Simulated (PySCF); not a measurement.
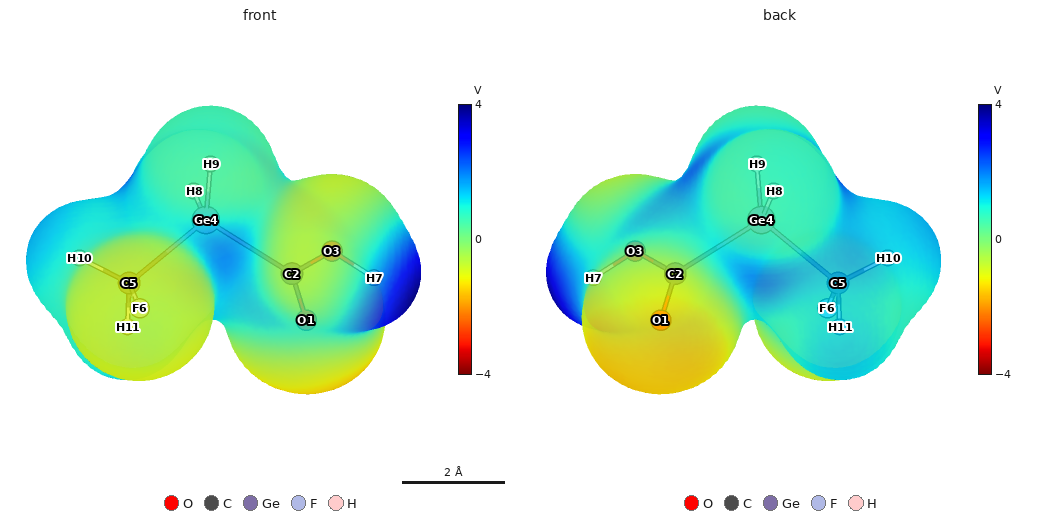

C2H5FGeO2 (SMILES O=[C](O)[GeH2][CH2]F). The molecular electrostatic potential painted on the density surface at 0.004 e/bohr³, seen from the front and from behind; red is negative and blue positive.

Geometry: GFN2-xTB.

Level of theory: wB97X-D/def2-SVPD, SCF density, gas phase (PySCF 2.14.0).

```
atom    x (Å)    y (Å)    z (Å)
   O   1.7085  -0.8359  -1.3288
   C   1.4508  -0.1227  -0.4012
   O   2.2858   0.1132   0.6053
  Ge  -0.2603   0.8498  -0.1070
   C  -1.7075  -0.5048   0.1094
   F  -1.4117  -1.2700   1.2169
   H   3.1206  -0.3807   0.5081
   H  -0.5956   1.7097  -1.2935
   H  -0.1322   1.6918   1.1271
   H  -2.6909  -0.0614   0.2817
   H  -1.7620  -1.1863  -0.7440
```

Where is the surface potential most negative and most positive?

Answer. The most negative region (about −1.6 V, or −37 kcal/mol for a unit charge) lies over O1, the most positive (about +3.7 V, or +85 kcal/mol for a unit charge) over H7. O1 is a likely acceptor of a hydrogen bond.

What dipole moment does the calculation give?

Answer. Its dipole moment is 1.63 D.

Run time: the TDDFT wB97X-D/def2-SVPD run behind this (11 atoms in its input) needed 70 s (wall time) on one thread of Arm Neoverse N1, with a peak memory of 0.82 GiB. The host was shared with other jobs.
